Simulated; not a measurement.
# BiPt2: one candidate structure

Where does BiPt2 go from the start given, AlB2 type (P6/mmm, No. 191)?

Program: an electronic-structure code. Level of theory: DFT PBE, scalar-relativistic, plane waves, PAW. These are calculated values, not measurements.

## Step 1: The system as given

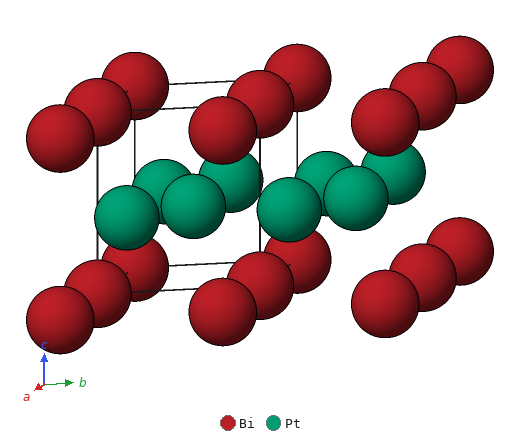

Start, viewed slightly off an axis; bismuth red, platinum teal. 2×2×1 cells are drawn. Atoms on the faces are drawn again on the opposite ones.

As a file:

```cif
data_structure
_symmetry_space_group_name_H-M 'P6/mmm'
_symmetry_Int_Tables_number 191
_cell_length_a 3.9440
_cell_length_b 3.9440
_cell_length_c 4.2585
_cell_angle_alpha 90.000
_cell_angle_beta 90.000
_cell_angle_gamma 120.000
_cell_volume 57.37
loop_
_atom_site_label
_atom_site_type_symbol
_atom_site_symmetry_multiplicity
_atom_site_Wyckoff_symbol
_atom_site_fract_x
_atom_site_fract_y
_atom_site_fract_z
_atom_site_occupancy
Bi1 Bi 1 a 0.00000 0.00000 0.00000 1
Pt1 Pt 2 d 0.33333 0.66667 0.50000 1
```

## Step 2: Probe: one point at the start

The input, input.yaml:

```yaml
crystal:
  lattice:
    - [3.944012816, 0.0, 0.0]
    - [-1.972006408, 3.4156152915, 0.0]
    - [0.0, 0.0, 4.2584855987]
  atoms:
    - { symbol: Bi, position: [0.0, 0.0, 0.0] }
    - { symbol: Pt, position: [0.3333333333, 0.6666666667, 0.5] }
    - { symbol: Pt, position: [0.6666666667, 0.3333333333, 0.5] }
basis:
  ecutwfc: 420
kpoints:
  mp_grid: { grid: [6, 6, 4] }
hamiltonian:
  xc: pbe
scf:
  occupations: { method: gaussian, width: 0.1 }
  lower_state_search: "off"
output:
  forces: true
  stress: true
  eigenvalues: true
```

Started as:

```
$ dft run input.yaml --threads 1 --pin off --max-ram 2560MiB --backend cpu --events-out ev --progress --plain --runs-dir out
```

What it wrote (excerpt; [...] marks lines left out):

```text
Warning: RAYON_NUM_THREADS=1 ignored (pool sized by the plan → 1); use --threads N
[...]
Pseudopotentials: kind: paw
Pseudopotential: Bi, paw, valence charge 15, recommended cutoff 420 eV (normal), Bi.paw
Pseudopotential: Pt, paw, valence charge 18, recommended cutoff 420 eV (normal), Pt.paw
Functional definition: PBE
[...]
Crystal: 3 atoms, lattice volume = 57.367 Å³
Basis set: ecut = 420 eV, 1143 PW (Γ), exchange–correlation on 54×54×60 points (8 copies of the dense FFT grid, shifted against one another)
Bands: 31, of which v1, the nominal top of the filled ones, is band 26 counted from 1 (25 counted from 0)
Symmetry: 24 space group operations
Space group: P6/mmm (ITA 191), of the structure as read, at distance tolerance 3.9e-5 Å
k-points: 21 of 144
[...]
SCF iter   1: F=—  HF=-37440.189236 eV  |F-HF|=—  |Δ(HF+E_count)|=         —  Δρ=7.58e-3  dr2=3.40e-2  ethr=1.77e-3  ⟨swp⟩=5.5  Hψ=2522  notcnv=0
[...]
SCF iter   7: F=-37440.179415 eV  HF=-37440.179415 eV  |F-HF|=5.00e-9  |Δ(HF+E_count)|=   1.28e-8  Δρ=4.50e-6  dr2=1.36e-8  ethr=1.96e-10  ⟨swp⟩=8.9  Hψ=2738  notcnv=0
[...]
SCF converged after 7 iterations
Free energy (F): -37440.179415 eV
[...]
E sigma→0 (E₀):  -37440.170972 eV
Entropy (-TS):   -0.016886 eV (-5.629 meV/atom)
Fermi energy:    19.146640 eV
[...]
--- Forces (eV/Å), atoms counted from 1 ---
  atom   1  Bi    -0.00000000    -0.00000000     0.00000000
  atom   2  Pt    -0.00000000    -0.00000000    -0.00000000
  atom   3  Pt     0.00000000     0.00000000     0.00000000
[...]
--- Stress (GPa, compression-positive) ---
       63.155409      -0.000000      -0.000000
       -0.000000      63.155409       0.000000
       -0.000000       0.000000       5.702903
  P = ⅓ Tr σ = 44.0046 GPa (440.046 kbar)
--- Band table (eV; the first three rows and the last of 21) ---
[...]
```

It took 2.6 s on 1 thread of Arm Neoverse V1, shared host; peak memory 0.32 GiB.

Read-out: pressure 44.0 GPa, largest force 0.00 eV/Å, gap on this mesh none (metal). Stress or forces are large, so a loose relaxation on a coarse mesh comes first.

## Step 3: Coarse relaxation

Edit input.yaml of step 2 so:

```diff
@@ -22 +22,6 @@
   eigenvalues: true
+relax:
+  adjacent_minimum: "off"
+  f_tol: 0.04
+  max_steps: 70
+  cell: { stress_tol: 0.4 }
```

Started as:

```
$ dft run input.yaml --threads 1 --pin off --max-ram 2560MiB --backend cpu --events-out ev --progress --plain --runs-dir out
```

What it wrote:

```text
Warning: RAYON_NUM_THREADS=1 ignored (pool sized by the plan → 1); use --threads N
Engine: dft, aarch64-unknown-linux-gnu
[... 4 set-up lines as earlier in the session ...]
  parameter kappa = 0.804
  parameter beta = 0.06672455060314922
  exchange = pbe_x(kappa = kappa, mu = beta*pi^2/3)
  correlation = pbe_c(beta = beta)
Crystal: 3 atoms, lattice volume = 57.367 Å³
Basis set: ecut = 420 eV, 1143 PW (Γ), exchange–correlation on 54×54×60 points (8 copies of the dense FFT grid, shifted against one another)
Bands: 31, of which v1, the nominal top of the filled ones, is band 26 counted from 1 (25 counted from 0)
[... 2 set-up lines as earlier in the session ...]
k-points: 21 of 144
Non-local potential: Bi, projectors of the file, l = 0: 2, l = 1: 2, l = 2: 2, l = 3: 2
Non-local potential: Pt, projectors of the file, l = 0: 3, l = 1: 2, l = 2: 2, l = 3: 1
PAW form: soft (Blöchl's): semilocal exchange-correlation on the pseudo side does not see the compensation charge
PAW one-centre angular grid: Bi, 590 points (default); XC on 64 Gauss nodes
PAW one-centre angular grid: Pt, 590 points (default); XC on 64 Gauss nodes
Initial density: superposition of atomic densities (neutral atoms: chi_scale 0, normalization atom), corrected by the library's trained network
Initial wavefunctions: pseudopotential atomic-orbital guess
Functional: x = pbe(κ = 0.804, μ = 0.2195149727645171), c = pbe(β = 0.06672455060314922)
SCF iter   1: F=—  HF=-37440.189236 eV  |F-HF|=—  |Δ(HF+E_count)|=         —  Δρ=7.58e-3  dr2=3.40e-2  ethr=1.77e-3  ⟨swp⟩=5.5  Hψ=2522  notcnv=0
preconditioner: auto → Kerker (q_TF=auto, 2.675 Å⁻¹)  [metal: Δε(μ)=0.086 eV  Ē_g=14.127 eV  σ=0.100 eV  W_gap=0.42  n_scr=20 (ndim 8)  ℏωp=29.0 eV  f_vac=0.000  D(μ)=3.09/eV (n_scr^D=22)]
SCF iter   2: F=—  HF=-37440.184706 eV  |F-HF|=—  |Δ(HF+E_count)|=   4.53e-3  Δρ=4.68e-3  dr2=1.64e-2  ethr=6.67e-5  ⟨swp⟩=1.0  Hψ=819  notcnv=0
SCF iter   3: F=—  HF=-37440.179585 eV  |F-HF|=—  |Δ(HF+E_count)|=   5.12e-3  Δρ=8.91e-4  dr2=5.95e-4  ethr=3.22e-5  ⟨swp⟩=2.0  Hψ=864  notcnv=0
SCF iter   4: F=—  HF=-37440.179448 eV  |F-HF|=—  |Δ(HF+E_count)|=   1.37e-4  Δρ=2.79e-4  dr2=1.08e-4  ethr=1.17e-6  ⟨swp⟩=2.3  Hψ=896  notcnv=0
SCF iter   5: F=—  HF=-37440.179423 eV  |F-HF|=—  |Δ(HF+E_count)|=   2.45e-5  Δρ=8.08e-5  dr2=4.10e-6  ethr=2.12e-7  ⟨swp⟩=2.0  Hψ=878  notcnv=0
SCF iter   6: F=—  HF=-37440.179415 eV  |F-HF|=—  |Δ(HF+E_count)|=   7.79e-6  Δρ=1.59e-5  dr2=1.72e-7  ethr=8.05e-9  ⟨swp⟩=2.0  Hψ=920  notcnv=0
SCF iter   7: F=-37440.179415 eV  HF=-37440.179415 eV  |F-HF|=5.00e-9  |Δ(HF+E_count)|=   1.28e-8  Δρ=4.50e-6  dr2=1.36e-8  ethr=1.96e-10  ⟨swp⟩=8.9  Hψ=2738  notcnv=0
SCF 1 converged in 7 iterations: F = -37440.179415 eV  dr2 = 1.36e-8
relax step   1: F+E_penalty+E_count = -37440.17941519 eV  Δ(F+E_penalty+E_count) = +0.000e0 eV  max|allowed force component| = 2.837e-16 eV/Å  Δτ_max = 0.0000 Å  P = +44.005 GPa  Ω = 57.367 Å³  (7 SCF iters, dr2 threshold 1.00e-7 eV, accepted)
Crystal: 3 atoms, lattice volume = 63.364 Å³
Basis set: ecut = 420 eV, 1203 PW (Γ), exchange–correlation on 54×54×60 points (8 copies of the dense FFT grid, shifted against one another)
Initial density: handed on by an earlier stage of this run
Initial wavefunctions: those handed on with the density
iter 1 solved again at ethr=3.49e-5 eV; its pass at ethr=3.10e-3 eV (dr2=1.78e-2 eV) is discarded
SCF iter   1: F=—  HF=-37441.673364 eV  |F-HF|=—  |Δ(HF+E_count)|=         —  Δρ=6.63e-3  dr2=1.72e-2  ethr=3.49e-5  ⟨swp⟩=1.0  Hψ=3634  notcnv=0
preconditioner: auto → Kerker (q_TF=auto, 2.631 Å⁻¹)  [metal: Δε(μ)=0.100 eV  Ē_g=13.416 eV  σ=0.100 eV  W_gap=0.49  n_scr=20 (ndim 8)  ℏωp=27.6 eV  f_vac=0.000  D(μ)=3.26/eV (n_scr^D=28)]
SCF iter   2: F=—  HF=-37441.672325 eV  |F-HF|=—  |Δ(HF+E_count)|=   1.04e-3  Δρ=3.84e-3  dr2=7.43e-3  ethr=3.36e-5  ⟨swp⟩=1.0  Hψ=651  notcnv=0
SCF iter   3: F=—  HF=-37441.671161 eV  |F-HF|=—  |Δ(HF+E_count)|=   1.16e-3  Δρ=5.73e-4  dr2=4.90e-4  ethr=1.46e-5  ⟨swp⟩=2.4  Hψ=1089  notcnv=0
SCF iter   4: F=—  HF=-37441.671052 eV  |F-HF|=—  |Δ(HF+E_count)|=   1.09e-4  Δρ=1.83e-4  dr2=3.70e-5  ethr=9.61e-7  ⟨swp⟩=2.2  Hψ=908  notcnv=0
SCF iter   5: F=—  HF=-37441.671079 eV  |F-HF|=—  |Δ(HF+E_count)|=   2.72e-5  Δρ=6.72e-5  dr2=7.02e-6  ethr=7.25e-8  ⟨swp⟩=2.2  Hψ=887  notcnv=0
SCF iter   6: F=—  HF=-37441.671078 eV  |F-HF|=—  |Δ(HF+E_count)|=   1.33e-6  Δρ=1.85e-5  dr2=6.26e-7  ethr=1.38e-8  ⟨swp⟩=2.0  Hψ=971  notcnv=0
SCF iter   7: F=-37441.671078 eV  HF=-37441.671078 eV  |F-HF|=1.36e-8  |Δ(HF+E_count)|=   1.05e-7  Δρ=5.61e-6  dr2=3.09e-8  ethr=5.88e-10  ⟨swp⟩=5.3  Hψ=2489  notcnv=0
SCF 2 converged in 7 iterations: F = -37441.671078 eV  dr2 = 3.09e-8
relax step   2: F+E_penalty+E_count = -37441.67107784 eV  Δ(F+E_penalty+E_count) = -1.492e0 eV  max|allowed force component| = 3.392e-17 eV/Å  Δτ_max = 0.0000 Å  P = +14.725 GPa  Ω = 63.364 Å³  energy of the carried Pulay correction = -3.078e-3 eV  (7 SCF iters, dr2 threshold 3.00e-7 eV, accepted)
Crystal: 3 atoms, lattice volume = 64.506 Å³
Basis set: ecut = 420 eV, 1243 PW (Γ), exchange–correlation on 54×54×60 points (8 copies of the dense FFT grid, shifted against one another)
iter 1 solved again at ethr=4.49e-5 eV; its pass at ethr=3.10e-3 eV (dr2=2.29e-2 eV) is discarded
SCF iter   1: F=—  HF=-37442.147525 eV  |F-HF|=—  |Δ(HF+E_count)|=         —  Δρ=5.99e-3  dr2=2.24e-2  ethr=4.49e-5  ⟨swp⟩=1.6  Hψ=3451  notcnv=0
preconditioner: auto → Resta (q_TF=auto, 2.624 Å⁻¹)  ε∞=5.3  [insulator: Δε(μ)=0.095 eV  Ē_g=13.224 eV  σ=0.100 eV  W_gap=0.50  n_scr=20 (ndim 8)  ℏωp=27.4 eV  f_vac=0.000  D(μ)=3.12/eV (n_scr^D=26)  ε∞_Penn≈5.3]
SCF iter   2: F=—  HF=-37442.144657 eV  |F-HF|=—  |Δ(HF+E_count)|=   2.87e-3  Δρ=2.83e-3  dr2=5.32e-3  ethr=4.39e-5  ⟨swp⟩=1.0  Hψ=652  notcnv=0
preconditioner: auto → Kerker (q_TF=auto, 2.624 Å⁻¹)  [metal: Δε(μ)=0.095 eV  Ē_g=13.228 eV  σ=0.100 eV  W_gap=0.50  n_scr=20 (ndim 8)  ℏωp=27.4 eV  f_vac=0.000  D(μ)=3.33/eV (n_scr^D=26)]
SCF iter   3: F=—  HF=-37442.143869 eV  |F-HF|=—  |Δ(HF+E_count)|=   7.88e-4  Δρ=6.11e-4  dr2=4.63e-4  ethr=1.04e-5  ⟨swp⟩=1.4  Hψ=678  notcnv=0
SCF iter   4: F=—  HF=-37442.143790 eV  |F-HF|=—  |Δ(HF+E_count)|=   7.91e-5  Δρ=1.68e-4  dr2=3.19e-5  ethr=9.09e-7  ⟨swp⟩=2.4  Hψ=873  notcnv=0
SCF iter   5: F=—  HF=-37442.143784 eV  |F-HF|=—  |Δ(HF+E_count)|=   6.17e-6  Δρ=4.57e-5  dr2=1.88e-6  ethr=6.25e-8  ⟨swp⟩=2.0  Hψ=902  notcnv=0
SCF iter   6: F=-37442.143784 eV  HF=-37442.143784 eV  |F-HF|=1.20e-7  |Δ(HF+E_count)|=   6.51e-8  Δρ=1.29e-5  dr2=2.07e-7  ethr=5.88e-10  ⟨swp⟩=6.8  Hψ=2886  notcnv=0
SCF 3 converged in 6 iterations: F = -37442.143784 eV  dr2 = 2.07e-7
relax step   3: F+E_penalty+E_count = -37442.14378361 eV  Δ(F+E_penalty+E_count) = -4.727e-1 eV  max|allowed force component| = 1.234e-16 eV/Å  Δτ_max = 0.0000 Å  P = +5.231 GPa  Ω = 64.506 Å³  energy of the carried Pulay correction = -4.016e-3 eV  (6 SCF iters, dr2 threshold 3.00e-7 eV, accepted)
[... 12 lines left out ...]
relax step   4: F+E_penalty+E_count = -37442.28552797 eV  Δ(F+E_penalty+E_count) = -1.417e-1 eV  max|allowed force component| = 3.701e-17 eV/Å  Δτ_max = 0.0000 Å  P = +1.842 GPa  Ω = 64.068 Å³  energy of the carried Pulay correction = -4.183e-3 eV  (6 SCF iters, dr2 threshold 3.00e-7 eV, accepted)
[... 12 lines left out ...]
relax step   5: F+E_penalty+E_count = -37442.30128752 eV  Δ(F+E_penalty+E_count) = -1.576e-2 eV  max|allowed force component| = 1.264e-16 eV/Å  Δτ_max = 0.0000 Å  P = +0.469 GPa  Ω = 63.970 Å³  energy of the carried Pulay correction = -4.286e-3 eV  (6 SCF iters, dr2 threshold 3.00e-7 eV, accepted)
[... 11 lines left out ...]
relax step   6: F+E_penalty+E_count = -37442.30157567 eV  Δ(F+E_penalty+E_count) = -2.882e-4 eV  max|allowed force component| = 1.850e-16 eV/Å  Δτ_max = 0.0000 Å  P = -0.104 GPa  Ω = 64.168 Å³  energy of the carried Pulay correction = -4.390e-3 eV  (6 SCF iters, dr2 threshold 3.00e-7 eV, accepted)
[... 11 lines left out ...]
relax step   7: F+E_penalty+E_count = -37442.31406827 eV  Δ(F+E_penalty+E_count) = -1.249e-2 eV  max|allowed force component| = 1.480e-16 eV/Å  Δτ_max = 0.0000 Å  P = +0.282 GPa  Ω = 64.168 Å³  stress off target by 4.52e-1 GPa  SCF on the basis re-selected at this cell (its energy is not comparable with the rows above)  (6 SCF iters)
[... 14 lines left out ...]
relax step   8: F+E_penalty+E_count = -37442.31437069 eV  Δ(F+E_penalty+E_count) = -3.024e-4 eV  max|allowed force component| = 2.891e-17 eV/Å  Δτ_max = 0.0000 Å  P = +0.053 GPa  Ω = 64.182 Å³  energy of the carried Pulay correction = -3.267e-5 eV  (6 SCF iters, dr2 threshold 3.00e-7 eV, accepted)
iter 1 solved again at ethr=8.43e-8 eV; its pass at ethr=3.10e-3 eV (dr2=4.30e-5 eV) is discarded
SCF iter   1: F=—  HF=-37442.314451 eV  |F-HF|=—  |Δ(HF+E_count)|=         —  Δρ=4.39e-5  dr2=3.18e-8  ethr=8.43e-8  ⟨swp⟩=4.2  Hψ=4259  notcnv=0
preconditioner: auto → Kerker (q_TF=auto, 2.626 Å⁻¹)  [metal: Δε(μ)=0.058 eV  Ē_g=13.133 eV  σ=0.100 eV  W_gap=0.31  n_scr=20 (ndim 8)  ℏωp=27.4 eV  f_vac=0.000  D(μ)=3.06/eV (n_scr^D=26)]
SCF iter   2: F=—  HF=-37442.314418 eV  |F-HF|=—  |Δ(HF+E_count)|=   3.33e-5  Δρ=2.23e-5  dr2=8.14e-9  ethr=6.23e-11  ⟨swp⟩=2.8  Hψ=1370  notcnv=0
iter 3 did not close the SCF: its close was put off for the readings that it lacked (scf_convergence_deferred on its scf_iter line)
SCF iter   3: F=-37442.314420 eV  HF=-37442.314420 eV  |F-HF|=1.20e-9  |Δ(HF+E_count)|=   1.72e-6  Δρ=6.70e-7  dr2=2.54e-11  ethr=1.60e-11  ⟨swp⟩=1.3  Hψ=804  notcnv=0
iter 4 did not close the SCF: its close was put off for the readings that it lacked (scf_convergence_deferred on its scf_iter line)
SCF iter   4: F=-37442.314420 eV  HF=-37442.314420 eV  |F-HF|=0.00e0  |Δ(HF+E_count)|=   1.24e-9  Δρ=1.07e-7  dr2=5.82e-12  ethr=1.00e-12  ⟨swp⟩=1.0  Hψ=651  notcnv=0
iter 5 did not close the SCF: its close was put off for the readings that it lacked (scf_convergence_deferred on its scf_iter line)
SCF iter   5: F=-37442.314420 eV  HF=-37442.314420 eV  |F-HF|=0.00e0  |Δ(HF+E_count)|=    0.00e0  Δρ=3.74e-8  dr2=6.83e-13  ethr=1.00e-12  ⟨swp⟩=1.0  Hψ=651  notcnv=0
iter 6 did not close the SCF: its close was put off for the readings that it lacked (scf_convergence_deferred on its scf_iter line)
SCF iter   6: F=-37442.314420 eV  HF=-37442.314420 eV  |F-HF|=1.46e-11  |Δ(HF+E_count)|=  1.46e-11  Δρ=9.70e-9  dr2=6.72e-14  ethr=1.00e-12  ⟨swp⟩=1.0  Hψ=651  notcnv=0
SCF iter   7: F=-37442.314420 eV  HF=-37442.314420 eV  |F-HF|=0.00e0  |Δ(HF+E_count)|=  7.28e-12  Δρ=1.82e-9  dr2=2.69e-15  ethr=1.00e-12  ⟨swp⟩=1.4  Hψ=1449  notcnv=0
SCF 9 converged in 7 iterations: F = -37442.314420 eV  dr2 = 2.69e-15
relax step   9: F+E_penalty+E_count = -37442.31441987 eV  Δ(F+E_penalty+E_count) = -4.919e-5 eV  max|allowed force component| = 5.243e-17 eV/Å  Δτ_max = 0.0000 Å  P = +0.052 GPa  Ω = 64.182 Å³  stress off target by 5.62e-2 GPa  SCF on the basis re-selected at this cell (its energy is not comparable with the rows above)  (7 SCF iters)
basis re-selected at this cell: Δ(F+E_penalty+E_count) = -4.919e-5 eV, ΔP = -0.001 GPa vs the last step (what re-selecting the basis moved, of the pressure what is left beyond the Pulay correction that the steps carried, after the strain that the cell walked since its last selection, with what the two solves' SCF thresholds leave and, on support functions, any second-order correction that the steps lacked; it is no measure of the basis error at this ecutwfc). This SCF's stress stands 5.62e-2 GPa from its target on what of the cell is left free (relax.cell.stress_tol is 4.00e-1 GPa) and its largest allowed force component is 5.24e-17 eV/Å (relax.f_tol is 4.00e-2 eV/Å): within both
SCF converged after 7 iterations
Free energy (F): -37442.314420 eV
Harris-Foulkes:  -37442.314420 eV  (|F-HF|=0.00e0)
Internal energy: -37442.299119 eV  (E = F + TS)
E sigma→0 (E₀):  -37442.306769 eV
Entropy (-TS):   -0.015301 eV (-5.100 meV/atom)
Fermi energy:    16.343402 eV
--- Per-component energies (eV) ---
  E_band       = -514.126423
  E_kinetic    = 1578.049653
  E_local      = -5284.729575  (includes V_loc(G=0)·N_el)
  E_nonlocal   = 962.568306
  E_hartree    = 1922.975856
  E_xc         = -674.820253
  E_vxc        = -749.635579  (∫ρ·V_xc dr)
  E_paw        = -29572.616327  (= ΣΔE_a)
  E_vpaw       = -866.330898  (= ΣTr[D̂ρ^β])
  E_aug_tail   = -0.000041  (compensation charges beyond the density's cutoff)
  E_ewald      = -6373.726739
  E_smearing   = -0.015301  (= −TS)
  E_closure    = -0.000000  (closes the sum)
  Σ components = -37442.314420   (vs F -37442.314420, Δ=0.00e0)
--- Forces (eV/Å), atoms counted from 1 ---
  atom   1  Bi    -0.00000000     0.00000000     0.00000000
  atom   2  Pt     0.00000000     0.00000000    -0.00000000
  atom   3  Pt    -0.00000000     0.00000000     0.00000000
  max |Σ_I F_I| component: 1.85e-17 eV/Å
--- Stress (GPa, compression-positive) ---
        0.056192       0.000000       0.000000
        0.000000       0.056192       0.000000
       -0.000000       0.000000       0.044139
  P = ⅓ Tr σ = 0.0522 GPa (0.522 kbar)
--- Band table (eV; the first three rows and the last of 21) ---
  k-point 0: bands = ["-81.8779", "-81.8261", "-36.4706", "-36.4706", "-36.0848", "-36.0848", "-35.7649", "-35.6789", "-6.7229", "-6.6672", "-6.6672", "-6.6562", "-6.6562", "3.9367", "11.5504", "11.9871", "11.9871", "12.7365", "12.7365", "12.9292", "12.9292", "14.2971", "14.3044", "14.9480", "14.9480", "16.6392", "18.5179", "18.5179", "20.9450", "20.9450", "22.8378"]
  k-point 1: bands = ["-81.8779", "-81.8261", "-36.4703", "-36.4703", "-36.0846", "-36.0846", "-35.7678", "-35.6812", "-6.6862", "-6.6787", "-6.6787", "-6.6568", "-6.6568", "4.5342", "10.2984", "12.3216", "12.3216", "12.6317", "12.6317", "12.8338", "12.8338", "13.9494", "14.4425", "14.4425", "14.8553", "17.2639", "18.8519", "18.8519", "21.8301", "21.8301", "22.9269"]
  k-point 2: bands = ["-81.8778", "-81.8261", "-36.4701", "-36.4701", "-36.0845", "-36.0845", "-35.7706", "-35.6835", "-6.6902", "-6.6902", "-6.6574", "-6.6574", "-6.6494", "5.5204", "8.5384", "12.4659", "12.4659", "12.8183", "12.8183", "12.8843", "12.8843", "13.7510", "13.7510", "14.1804", "15.5422", "19.1608", "19.1608", "19.2031", "19.2598", "23.0518", "23.0518"]
  k-point 20: bands = ["-81.8520", "-81.8520", "-36.5122", "-36.2787", "-36.2787", "-36.0410", "-35.7271", "-35.7271", "-6.6937", "-6.6937", "-6.6478", "-6.6478", "-6.6424", "5.7720", "10.1112", "11.6405", "11.6405", "11.8751", "11.8751", "13.2333", "13.7521", "14.8969", "14.8969", "15.3783", "15.6399", "15.6399", "16.5329", "16.8986", "16.8986", "23.8330", "23.8330"]
--- Relaxed structure (7 steps of the walk, 7 accepted, 2 SCFs on fresh bases) ---
  F+E_penalty+E_count = -37442.31441987 eV   max|allowed force component| = 5.243e-17 eV/Å   (the final SCF, on the basis selected at the relaxed cell)
  cell:  # Å, volume = 64.1816 Å³
    - [4.437603002494647, -9.191042357132746e-34, -6.492369846623652e-19]
    - [-2.2188015012473237, 3.8430769320704634, 3.2461849233118145e-19]
    - [-7.010033887605643e-19, -8.506185380422364e-34, 3.763423847242394]
  atoms:
    - { symbol: Bi, position: [-1.5047823445506077e-35, -4.3660018130827696e-35, 1.448908652612274e-70] }
    - { symbol: Pt, position: [0.3333333333333333, 0.6666666666666666, 0.5] }
    - { symbol: Pt, position: [0.6666666666666666, 0.3333333333333333, 0.5] }
```

Wall time 21 s (1 thread of Arm Neoverse V1, shared host); peak memory 0.35 GiB.

Relaxation path:

| step | energy from step 1 (eV/cell) | largest force component (eV/Å) | pressure (GPa) | volume (Å³) |
| --- | --- | --- | --- | --- |
| 1 | 0.0000 | 0.0000 | 44.00 | 57.37 |
| 2 | -1.4917 | 0.0000 | 14.73 | 63.36 |
| 3 | -1.9644 | 0.0000 | 5.23 | 64.51 |
| 4 | -2.1061 | 0.0000 | 1.84 | 64.07 |
| 5 | -2.1219 | 0.0000 | 0.47 | 63.97 |
| 6 | -2.1222 | 0.0000 | -0.10 | 64.17 |
| 7 | -2.1347 | 0.0000 | 0.28 | 64.17 |
| 8 | -2.1350 | 0.0000 | 0.05 | 64.18 |
| 9 | -2.1350 | 0.0000 | 0.05 | 64.18 |

Step 1 is the start. Steps 7, 9 each repeat the geometry before them on a plane-wave basis chosen anew, so the energy can jump there without any move.

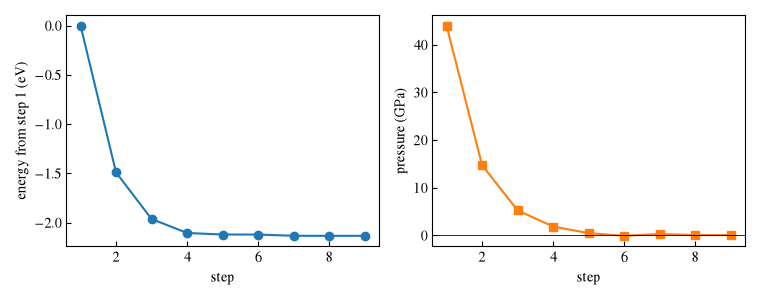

Energy and pressure along the relaxation.

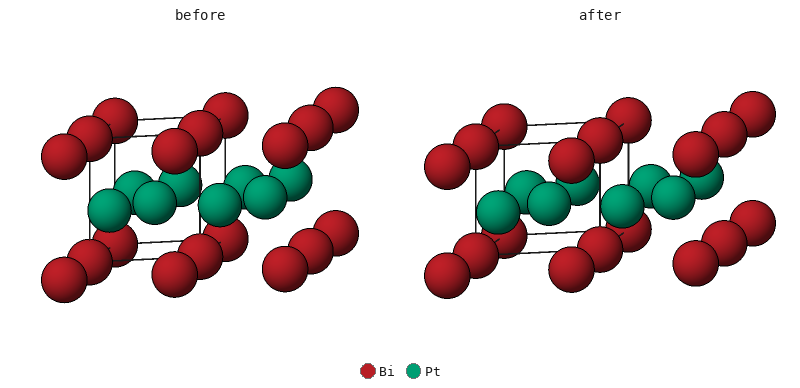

The structure before (left) and after (right) the relaxation, drawn at the same scale.

|  | before | after | change |
| --- | --- | --- | --- |
| a (Å) | 3.944 | 4.438 | +12.5 % |
| b (Å) | 3.944 | 4.438 | +12.5 % |
| c (Å) | 4.258 | 3.763 | -11.6 % |
| volume (Å³/atom) | 19.12 | 21.39 | +11.9 % |
| shortest distance (Å) | 2.277 | 2.562 | +12.5 % |
| space group (0.01 Å) | P6/mmm | P6/mmm | same |

The run keeps the 24 symmetry operations of the start, so it could not have lowered the symmetry.

(Part 1 of 2 ends here.)
